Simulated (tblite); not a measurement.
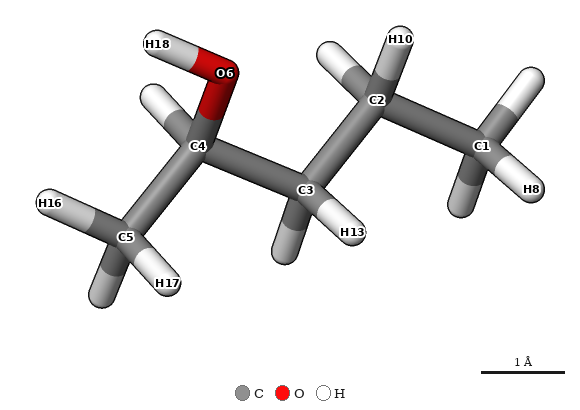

This is the input geometry for a relaxation of C₅H₁₂O. Style: stick. Shown at a tilt.

The calculation used GFN2-xTB geometry optimisation, gas phase (tblite).

```xyz
18

C     2.5344   -0.2855   -0.8308
C     1.4342   -0.0850    0.2065
C     0.0627    0.0073   -0.4250
C    -1.0506    0.2490    0.5999
C    -2.4085    0.4103   -0.0527
O    -1.1124   -0.8793    1.4845
H     3.5074   -0.3478   -0.3530
H     2.3683   -1.1979   -1.3960
H     2.5541    0.5542   -1.5301
H     1.4656   -0.9302    0.9245
H     1.6463    0.8200    0.7863
H     0.0461    0.8271   -1.1557
H    -0.1504   -0.9179   -0.9657
H    -0.8159    1.1295    1.2042
H    -2.4132    1.2749   -0.7419
H    -3.1909    0.5683    0.7046
H    -2.6838   -0.4849   -0.6163
H    -1.8023   -0.7058    2.1449
```

Q: Where does the relaxation end?

A: Over 39 geometry steps the energy falls by 1.08 kcal/mol. The atom that moves furthest after the best rigid fit is H18 (0.12 Å). Largest moves by element: H 0.12 Å, O 0.06 Å, C 0.02 Å. Some distances before and after: C4–O6 1.435 → 1.415 Å, C2–H10 1.109 → 1.090 Å, C4–C5 1.515 → 1.529 Å, C2–C3 1.513 → 1.527 Å. Among the angles between lasting bonds that change: C5–C4–O6 108.1° → 111.0°.

Final geometry:

```xyz
18

C     2.5257   -0.2929   -0.8253
C     1.4371   -0.0659    0.2157
C     0.0528    0.0118   -0.4231
C    -1.0472    0.2373    0.6155
C    -2.4110    0.4226   -0.0507
O    -1.0533   -0.8823    1.4815
H     3.5010   -0.3619   -0.3491
H     2.3443   -1.2155   -1.3726
H     2.5498    0.5292   -1.5382
H     1.4395   -0.8812    0.9400
H     1.6378    0.8628    0.7556
H     0.0249    0.8269   -1.1487
H    -0.1560   -0.9233   -0.9456
H    -0.8073    1.1449    1.1972
H    -2.3893    1.2715   -0.7284
H    -3.1824    0.5994    0.6978
H    -2.6713   -0.4715   -0.6128
H    -1.8040   -0.8057    2.0794
```

After the run, drawn alike:

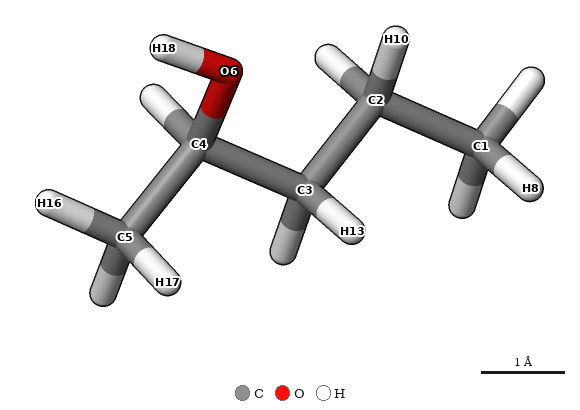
